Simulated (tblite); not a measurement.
## Run report: C2H10OSSi3, geometry relaxation (part 1 of 4)

System: C2H10OSSi3.
Method: GFN2-xTB geometry optimisation, gas phase (tblite 0.8.0).

It belongs to a series of runs on one base structure; here: H on O replaced by vinyl.

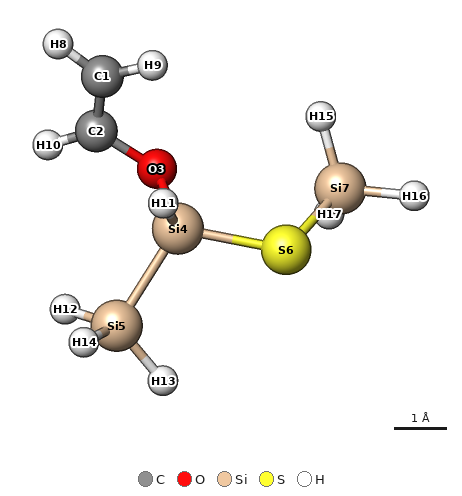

**Figure 1.** The structure as given in the input (ball-and-stick view, seen at a tilt; atoms are numbered from 1 in the order of the input). Bond lengths as drawn: C–C 1.34 Å, C–H 1.07 to 1.09 Å, C–O 1.41 Å, H–Si 1.45 to 1.49 Å, O–Si 1.72 Å, Si–Si 2.25 Å and S–Si 2.14 Å.

**The input**
```
{"job": {"kind": "relax", "xc": "GFN2-xTB", "basis": "xTB"}, "charge": 0, "multiplicity": 1}
C     -1.476200     2.363800     0.674800
C     -1.566600     1.432600    -0.289500
O     -0.398500     0.684400    -0.526700
Si    -0.119200    -0.645200     0.521900
Si    -1.342900    -2.423000    -0.116900
S      1.966600    -1.136500     0.587200
Si     3.160600     0.193300    -0.597600
H     -2.333800     2.992100     0.936600
H     -0.530800     2.480500     1.185100
H     -2.482700     1.261600    -0.817900
H     -0.489700    -0.333500     1.934400
H     -2.255700    -1.922900    -1.164700
H     -0.450600    -3.458400    -0.632000
H     -2.084700    -2.885400     1.037000
H      2.812300     1.569500    -0.250900
H      4.560100    -0.054500    -0.171000
H      3.024700    -0.106300    -2.020800
```

The first line tells a small driver script what to run in tblite; the rest is the geometry in Å.

Machine: 1 CPU thread, shared host.

Command:
```bash
OMP_NUM_THREADS=1 python <driver script> task.json out
```

**Output**
```
step      E/eV     max force
  0    -596.64056    2.605
  1    -596.77227    1.436
  2    -596.84255    0.918
  3    -596.87618    0.580
  4    -596.91225    0.437
  5    -596.93846    0.520
  6    -596.96847    0.399
  7    -596.98529    0.371
  8    -597.00289    0.386
  9    -597.01786    0.424
 10    -597.03212    0.349
 11    -597.04191    0.197
 12    -597.04720    0.180
 13    -597.05113    0.176
 14    -597.05538    0.160
 15    -597.05920    0.158
 16    -597.06239    0.122
 17    -597.06509    0.152
 18    -597.06791    0.163
 19    -597.07163    0.174
 20    -597.07672    0.221
 21    -597.08321    0.264
 22    -597.09074    0.232
 23    -597.09802    0.186
 24    -597.10412    0.203
 25    -597.10977    0.191
 26    -597.11520    0.161
 27    -597.12021    0.160
 28    -597.12508    0.177
 29    -597.12962    0.150
 30    -597.13332    0.145
 31    -597.13620    0.114
 32    -597.13867    0.131
 33    -597.14131    0.114
 34    -597.14402    0.159
 35    -597.14571    0.176
 36    -597.14789    0.107
 37    -597.14923    0.077
 38    -597.15055    0.115
 39    -597.15166    0.137
 40    -597.15282    0.100
 41    -597.15376    0.077
 42    -597.15479    0.085
 43    -597.15612    0.131
 44    -597.15769    0.147
 45    -597.15903    0.102
 46    -597.16000    0.065
 47    -597.16088    0.080
 48    -597.16213    0.137
 49    -597.16402    0.172
 50    -597.16626    0.147
 51    -597.16805    0.094
 52    -597.16932    0.094
 53    -597.17057    0.098
 54    -597.17193    0.103
 55    -597.17316    0.107
 56    -597.17411    0.075
 57    -597.17488    0.079
 58    -597.17570    0.073
 59    -597.17665    0.081
 60    -597.17750    0.085
 61    -597.17822    0.066
 62    -597.17906    0.088
 63    -597.18030    0.108
 64    -597.18170    0.099
 65    -597.18294    0.091
 66    -597.18400    0.092
 67    -597.18514    0.074
 68    -597.18659    0.084
 69    -597.18800    0.080
 70    -597.18889    0.062
 71    -597.18938    0.049
 72    -597.18978    0.046
 73    -597.19032    0.044
 74    -597.19100    0.059
 75    -597.19163    0.072
 76    -597.19214    0.062
 77    -597.19263    0.055
 78    -597.19320    0.053
 79    -597.19362    0.055
 80    -597.19436    0.085
 81    -597.19536    0.126
 82    -597.19699    0.155
 83    -597.19903    0.144
 84    -597.20098    0.105
 85    -597.20222    0.065
 86    -597.20302    0.067
 87    -597.20362    0.065
 88    -597.20430    0.136
 89    -597.20530    0.109
 90    -597.20690    0.110
 91    -597.20858    0.078
 92    -597.21143    0.115
 93    -597.21300    0.078
 94    -597.21357    0.111
 95    -597.21426    0.110
 96    -597.21518    0.094
 97    -597.21678    0.120
 98    -597.21950    0.239
 99    -597.22149    0.219
100    -597.22323    0.160
101    -597.22561    0.092
102    -597.22623    0.093
103    -597.22710    0.084
104    -597.22840    0.117
105    -597.22954    0.127
106    -597.23128    0.111
107    -597.23249    0.074
108    -597.23317    0.084
109    -597.23376    0.080
110    -597.23445    0.079
111    -597.23727    0.115
112    -597.23873    0.115
113    -597.24068    0.091
114    -597.24164    0.058
115    -597.24222    0.094
116    -597.24287    0.075
117    -597.24384    0.081
118    -597.24575    0.095
119    -597.24798    0.127
120    -597.25049    0.162
121    -597.25226    0.103
122    -597.25319    0.115
123    -597.25471    0.104
124    -597.25653    0.164
125    -597.25931    0.183
126    -597.26333    0.223
127    -597.26796    0.215
128    -597.27452    0.136
129    -597.27733    0.365
130    -597.28272    0.140
131    -597.28464    0.097
132    -597.28664    0.218
133    -597.28843    0.152
134    -597.29090    0.137
135    -597.29229    0.096
136    -597.29384    0.113
137    -597.29630    0.130
138    -597.29849    0.127
139    -597.30039    0.116
140    -597.30161    0.170
141    -597.30322    0.066
142    -597.30490    0.114
143    -597.30679    0.184
144    -597.30885    0.156
145    -597.31033    0.137
146    -597.31116    0.090
147    -597.31175    0.079
148    -597.31230    0.058
149    -597.31274    0.053
150    -597.31313    0.045
151    -597.31348    0.047
152    -597.31382    0.042
153    -597.31421    0.050
154    -597.31468    0.068
155    -597.31517    0.078
156    -597.31568    0.093
157    -597.31630    0.078
158    -597.31710    0.093
159    -597.31790    0.074
160    -597.31855    0.060
161    -597.31904    0.052
162    -597.31958    0.066
163    -597.32027    0.082
164    -597.32113    0.082
165    -597.32208    0.065
166    -597.32310    0.066
167    -597.32411    0.056
168    -597.32483    0.040
169    -597.32516    0.032
170    -597.32533    0.026
171    -597.32548    0.028
172    -597.32567    0.032
173    -597.32588    0.044
174    -597.32604    0.022
175    -597.32616    0.023
176    -597.32626    0.017
177    -597.32632    0.014
178    -597.32635    0.009
```

**Trajectory as extended XYZ (Å, eV, eV/Å), 47 of the 179 frames kept, from step=0 to step=178**
```
17
Properties=species:S:1:pos:R:3:forces:R:3 step=0 energy=-596.64056
C    -1.4762    2.3638    0.6748   -0.6970  -0.5260  -0.8710
C    -1.5666    1.4326   -0.2895    1.8220   0.8860   1.6380
O    -0.3985    0.6844   -0.5267   -1.2490  -0.8130   0.9730
Si   -0.1192   -0.6452    0.5219   -0.0850   1.5300  -0.3140
Si   -1.3429   -2.4230   -0.1169   -0.0740  -0.0970  -0.6290
S     1.9666   -1.1365    0.5872    0.1790   0.0230   0.0000
Si    3.1606    0.1933   -0.5976    0.5330   0.2390   0.0620
H    -2.3338    2.9921    0.9366    0.6270  -0.3060  -0.1430
H    -0.5308    2.4805    1.1851   -0.3120   0.1320   0.0280
H    -2.4827    1.2616   -0.8179    0.1790  -0.4380  -0.4270
H    -0.4897   -0.3335    1.9344    0.3140   0.2630  -0.4070
H    -2.2557   -1.9229   -1.1647   -0.0580  -0.3420   0.0840
H    -0.4506   -3.4584   -0.6320   -0.2040  -0.1660  -0.0550
H    -2.0847   -2.8854    1.0370   -0.2570  -0.2430   0.1050
H     2.8123    1.5695   -0.2509   -0.0770  -0.1010  -0.0820
H     4.5601   -0.0545   -0.1710   -0.5150  -0.0420  -0.0680
H     3.0247   -0.1063   -2.0208   -0.1260   0.0010   0.1050
17
Properties=species:S:1:pos:R:3:forces:R:3 step=4 energy=-596.91225
C    -1.4788    2.3714    0.6738   -0.1530   0.2060   0.0860
C    -1.5348    1.4464   -0.2545    0.3110  -0.0210   0.2530
O    -0.4654    0.6401   -0.4808    0.1130  -0.0260  -0.1430
Si   -0.1184   -0.6001    0.5192    0.1220  -0.4140   0.0560
Si   -1.3376   -2.4171   -0.1356   -0.0040  -0.0650   0.0370
S     1.9764   -1.1207    0.5807    0.0230   0.1140  -0.0250
Si    3.1811    0.2060   -0.5964   -0.1200   0.0680  -0.0290
H    -2.3127    2.9896    0.9257   -0.0790   0.1940  -0.0580
H    -0.5574    2.4988    1.1987    0.1540   0.1530   0.3050
H    -2.4128    1.2326   -0.8276   -0.2130  -0.1590  -0.3470
H    -0.4589   -0.3000    1.9060    0.1730   0.3190   0.1270
H    -2.2724   -1.9550   -1.1689   -0.1040  -0.2300  -0.0320
H    -0.4694   -3.4781   -0.6406   -0.1630  -0.0900  -0.0570
H    -2.0989   -2.9025    1.0270   -0.0130  -0.0590  -0.2130
H     2.8034    1.5678   -0.2585   -0.0660   0.0870  -0.0480
H     4.5371   -0.0628   -0.1694    0.1070  -0.0940   0.0910
H     3.0125   -0.1043   -2.0098   -0.0880   0.0180  -0.0010
17
Properties=species:S:1:pos:R:3:forces:R:3 step=8 energy=-597.00289
C    -1.4753    2.4003    0.6916    0.0330  -0.1920  -0.1020
C    -1.5154    1.4430   -0.2189   -0.0020   0.0030  -0.1210
O    -0.4714    0.6033   -0.4618    0.1920   0.1770   0.1700
Si   -0.1015   -0.6402    0.5366   -0.0930   0.1030   0.1090
Si   -1.3406   -2.4324   -0.1486   -0.0590  -0.1010  -0.0520
S     1.9947   -1.0950    0.5766    0.1010  -0.1460   0.0890
Si    3.1834    0.2314   -0.6012    0.0380   0.0380  -0.0100
H    -2.3194    3.0349    0.9028    0.1400  -0.0370  -0.1500
H    -0.5688    2.5464    1.2666   -0.2560  -0.0060  -0.0540
H    -2.3582    1.2009   -0.8679    0.0390   0.2830   0.2600
H    -0.3944   -0.2078    1.9069    0.1150   0.0420   0.0270
H    -2.3054   -2.0292   -1.1787   -0.0220  -0.0700  -0.0440
H    -0.5166   -3.5167   -0.6622   -0.0060  -0.1360  -0.0930
H    -2.1172   -2.9319    0.9795   -0.1150  -0.1100   0.0690
H     2.7827    1.5896   -0.2753    0.0050   0.0820  -0.0420
H     4.5327   -0.0861   -0.1520   -0.0770   0.0340  -0.0200
H     2.9836   -0.0983   -2.0049   -0.0310   0.0370  -0.0350
17
Properties=species:S:1:pos:R:3:forces:R:3 step=12 energy=-597.04720
C    -1.4765    2.3961    0.6898   -0.0010   0.1110   0.0280
C    -1.4887    1.4413   -0.2178    0.1010   0.0800   0.0240
O    -0.4290    0.6155   -0.4269    0.0020  -0.0150   0.0190
Si   -0.1013   -0.6528    0.5622    0.0560  -0.0380  -0.0050
Si   -1.3527   -2.4628   -0.1586    0.0340   0.0270   0.0860
S     2.0168   -1.1056    0.5884   -0.0940   0.0250  -0.0490
Si    3.1800    0.2492   -0.6037   -0.1330  -0.0610   0.0420
H    -2.3052    3.0544    0.8578   -0.1230  -0.0040  -0.1320
H    -0.6087    2.5677    1.2991    0.0900  -0.0600   0.0470
H    -2.3412    1.2336   -0.8539    0.0470   0.0020  -0.0270
H    -0.3389   -0.1520    1.9216    0.0330  -0.1010   0.0240
H    -2.3264   -2.0821   -1.1932    0.0350  -0.0040  -0.0110
H    -0.5453   -3.5608   -0.6909   -0.0280   0.0030  -0.0090
H    -2.1470   -2.9688    0.9636   -0.0170  -0.0560  -0.0010
H     2.7743    1.6155   -0.2935    0.0400  -0.0420  -0.0320
H     4.5202   -0.0903   -0.1466   -0.0390   0.0810  -0.0490
H     2.9626   -0.0861   -2.0083   -0.0020   0.0520   0.0450
17
Properties=species:S:1:pos:R:3:forces:R:3 step=15 energy=-597.05920
C    -1.4737    2.4086    0.6915    0.0290   0.0520  -0.0020
C    -1.4695    1.4545   -0.2155    0.0150  -0.0460   0.0090
O    -0.4179    0.6177   -0.4104    0.0440  -0.0210   0.0000
Si   -0.0966   -0.6584    0.5701   -0.1010   0.0190  -0.0290
Si   -1.3514   -2.4675   -0.1490   -0.0750  -0.0690  -0.0700
S     2.0101   -1.1080    0.5855    0.0010  -0.1100   0.0280
Si    3.1608    0.2459   -0.5987    0.0470   0.0370  -0.0190
H    -2.3167    3.0576    0.8228   -0.0190   0.0390  -0.0300
H    -0.6123    2.5652    1.3140    0.0180   0.0540   0.0760
H    -2.3214    1.2460   -0.8499    0.0310  -0.0060  -0.1110
H    -0.3167   -0.1539    1.9283   -0.0030  -0.1030   0.0750
H    -2.3264   -2.0978   -1.1989    0.1220   0.0030   0.1010
H    -0.5577   -3.5738   -0.7008   -0.0430   0.0850   0.0550
H    -2.1592   -2.9894    0.9600    0.0320  -0.0120  -0.0230
H     2.7777    1.6173   -0.3037   -0.0240   0.0320   0.0180
H     4.5082   -0.0778   -0.1534   -0.0320   0.0460  -0.0220
H     2.9555   -0.0743   -2.0028   -0.0410   0.0000  -0.0550
17
Properties=species:S:1:pos:R:3:forces:R:3 step=19 energy=-597.07163
C    -1.4650    2.4259    0.6878   -0.0200  -0.0560  -0.0290
C    -1.4494    1.4632   -0.2125    0.0130   0.0150  -0.0330
O    -0.3986    0.6218   -0.3940   -0.0030  -0.0160   0.0560
Si   -0.1097   -0.6668    0.5769    0.1030  -0.0610   0.0710
Si   -1.3599   -2.4800   -0.1422    0.0660   0.0660   0.0960
S     2.0024   -1.1326    0.5835   -0.0020   0.0540  -0.0930
Si    3.1426    0.2477   -0.5994   -0.0670  -0.0080  -0.0200
H    -2.3231    3.0664    0.7823    0.1150   0.0340   0.0380
H    -0.6201    2.5763    1.3401   -0.1140   0.0740  -0.0280
H    -2.2895    1.2603   -0.8684    0.0780   0.0190  -0.0510
H    -0.2994   -0.1874    1.9516   -0.0450  -0.0810   0.0040
H    -2.3068   -2.1051   -1.1912   -0.1140   0.0810  -0.1040
H    -0.5722   -3.5729   -0.6996    0.0910  -0.0720  -0.0040
H    -2.1653   -3.0139    0.9556   -0.0240  -0.0290   0.0500
H     2.7742    1.6256   -0.3080   -0.0630  -0.0110   0.0350
H     4.4943   -0.0542   -0.1646    0.0340  -0.0050   0.0100
H     2.9383   -0.0622   -2.0089   -0.0470  -0.0050   0.0030
17
Properties=species:S:1:pos:R:3:forces:R:3 step=23 energy=-597.09802
C    -1.4504    2.4556    0.6708   -0.0830   0.0340   0.0250
C    -1.3872    1.4815   -0.2145    0.1060   0.0070  -0.0240
O    -0.3520    0.6126   -0.3190    0.0570  -0.0480   0.1060
Si   -0.1102   -0.7053    0.6206    0.1090  -0.0580   0.0280
Si   -1.3707   -2.5005   -0.1132   -0.0640  -0.0810  -0.1550
S     1.9926   -1.1794    0.5437    0.0890   0.0840  -0.0780
Si    3.0889    0.2616   -0.6129    0.0670   0.0450  -0.0110
H    -2.2951    3.1135    0.6905   -0.1020   0.0990  -0.0520
H    -0.6873    2.6419    1.4061    0.0720  -0.1460  -0.0710
H    -2.1641    1.3001   -0.9487   -0.0130   0.0530   0.0040
H    -0.2669   -0.2961    2.0173   -0.0680   0.0130   0.0480
H    -2.2922   -2.1032   -1.1952   -0.0090   0.0210   0.1000
H    -0.5834   -3.5931   -0.6922    0.0420   0.0350   0.0570
H    -2.1888   -3.0885    0.9551    0.0260   0.0780  -0.0280
H     2.7309    1.6440   -0.3041   -0.1060  -0.1190   0.0310
H     4.4610    0.0017   -0.1895   -0.1000  -0.0300  -0.0440
H     2.8679   -0.0344   -2.0259   -0.0230   0.0120   0.0630
17
Properties=species:S:1:pos:R:3:forces:R:3 step=27 energy=-597.12021
C    -1.4564    2.4752    0.6577    0.0680   0.0230  -0.0260
C    -1.3362    1.4970   -0.2211   -0.1100  -0.0090   0.0570
O    -0.3161    0.6037   -0.2477   -0.0400   0.0880   0.0550
Si   -0.0941   -0.7436    0.6557   -0.0950   0.0150  -0.0010
Si   -1.3801   -2.5184   -0.1146    0.1060   0.0750   0.0650
S     2.0064   -1.1970    0.5010   -0.0010  -0.0870   0.1090
Si    3.0634    0.2783   -0.6284   -0.0440   0.0020  -0.0180
H    -2.2874    3.1583    0.6252    0.0640  -0.0650  -0.0800
H    -0.7198    2.6487    1.4241   -0.0140  -0.1040  -0.0080
H    -2.0787    1.3362   -0.9991    0.1030  -0.0320   0.0190
H    -0.2719   -0.3798    2.0674    0.0190   0.0030  -0.0370
H    -2.2911   -2.0826   -1.1810   -0.0630  -0.0080   0.0070
H    -0.5690   -3.5984   -0.6726    0.0220  -0.0310  -0.0280
H    -2.1949   -3.1124    0.9534    0.0080   0.0790  -0.0500
H     2.6719    1.6324   -0.2866   -0.1290   0.0780   0.0540
H     4.4293    0.0299   -0.2149    0.1120  -0.0460  -0.0100
H     2.8178   -0.0157   -2.0295   -0.0080   0.0200  -0.1060
17
Properties=species:S:1:pos:R:3:forces:R:3 step=31 energy=-597.13620
C    -1.4475    2.5037    0.6410    0.0080  -0.0500  -0.0020
C    -1.2967    1.5090   -0.2113    0.0220  -0.0490  -0.0400
O    -0.2895    0.6074   -0.1604    0.0440   0.0040  -0.0240
Si   -0.0915   -0.7728    0.6905    0.0880   0.0320  -0.0080
Si   -1.3719   -2.5265   -0.1097   -0.0120  -0.0080  -0.0430
S     2.0142   -1.2290    0.4839   -0.0620   0.0670   0.0390
Si    3.0275    0.2950   -0.6422   -0.0460  -0.0490   0.0460
H    -2.2645    3.1933    0.5350    0.0790   0.0280   0.0140
H    -0.7594    2.6433    1.4559   -0.0540   0.0100   0.0400
H    -1.9654    1.3613   -1.0513   -0.0290  -0.0470  -0.0230
H    -0.2576   -0.4518    2.1108    0.0240   0.0090   0.0210
H    -2.2998   -2.0793   -1.1637    0.0300  -0.0300   0.0290
H    -0.5624   -3.6136   -0.6646   -0.0160   0.0340  -0.0300
H    -2.2050   -3.1281    0.9373    0.0070   0.0620   0.0060
H     2.5888    1.6355   -0.2648   -0.0290  -0.1040  -0.0020
H     4.4101    0.0522   -0.2459   -0.0800   0.0300  -0.0760
H     2.7636    0.0126   -2.0513    0.0260   0.0600   0.0520
```

The GFN2-xTB geometry optimisation behind this (17 atoms in its input) took 3.2 s (wall time) on one thread of Arm Neoverse N1, with a peak memory of 0.18 GiB. The machine was shared, so the time is rough.
